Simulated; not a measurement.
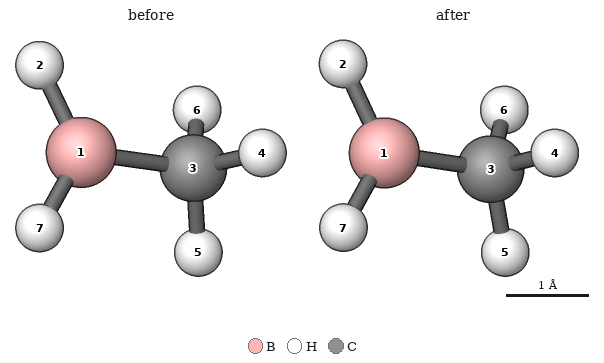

The structure of CH5B before (left) and after (right) a relaxation, at one scale.

Style: ball-and-stick. Shown at a tilt.

The run prepares the start of a later molecular dynamics calculation, from a guessed geometry.

Method: RKS PBE0-D4/def2-SVP.

The input:
```yaml
crystal:
  periodic: [false, false, false]
  atoms:
    - { symbol: B, position_ang: [0.0, 0.0, 0.0] }
    - { symbol: H, position_ang: [0.0, 0.0, 1.19] }
    - { symbol: C, position_ang: [1.3856, 0.0, -0.8] }
    - { symbol: H, position_ang: [1.7152, -1.0462, -0.9702] }
    - { symbol: H, position_ang: [1.2491, 0.508, -1.7774] }
    - { symbol: H, position_ang: [2.1552, 0.5381, -0.2082] }
    - { symbol: H, position_ang: [-1.0305, 0.0, -0.595] }
basis:
  gaussian: { orbitals: def2-SVP }
hamiltonian:
  xc: pbe0
  dispersion: d4
relax:
  f_tol: 0.02
  max_steps: 40
```

Launched with:
```bash
dft run input.yaml --threads 1 --pin off --max-ram 2048MiB --backend cpu --events-out ev --progress --plain --runs-dir out
```

What changed between the two?

Over 4 geometry steps the energy falls by 7.26 kJ/mol. The largest force component goes from 1.3 to 0.0086 eV/Å. The largest move after the best rigid fit is that of H4, 0.12 Å. Largest moves by element: H 0.12 Å, C 0.08 Å, B 0.03 Å. Among the contacts that change: B1–C3 1.600 → 1.553 Å, B1–H2 1.190 → 1.212 Å, C3–H5 1.110 → 1.100 Å. Among the angles between lasting bonds that change: B1–C3–H4 109.5° → 102.5°, B1–C3–H5 109.5° → 115.4°, B1–C3–H6 109.5° → 115.3°.

Timing: the PBE0-D4/def2-SVP relaxation behind this (7 atoms in its input) took 6.3 s of wall time on one thread of Arm Neoverse V1, with a peak memory of 0.1 GiB. The host was shared, and the program was a development build.
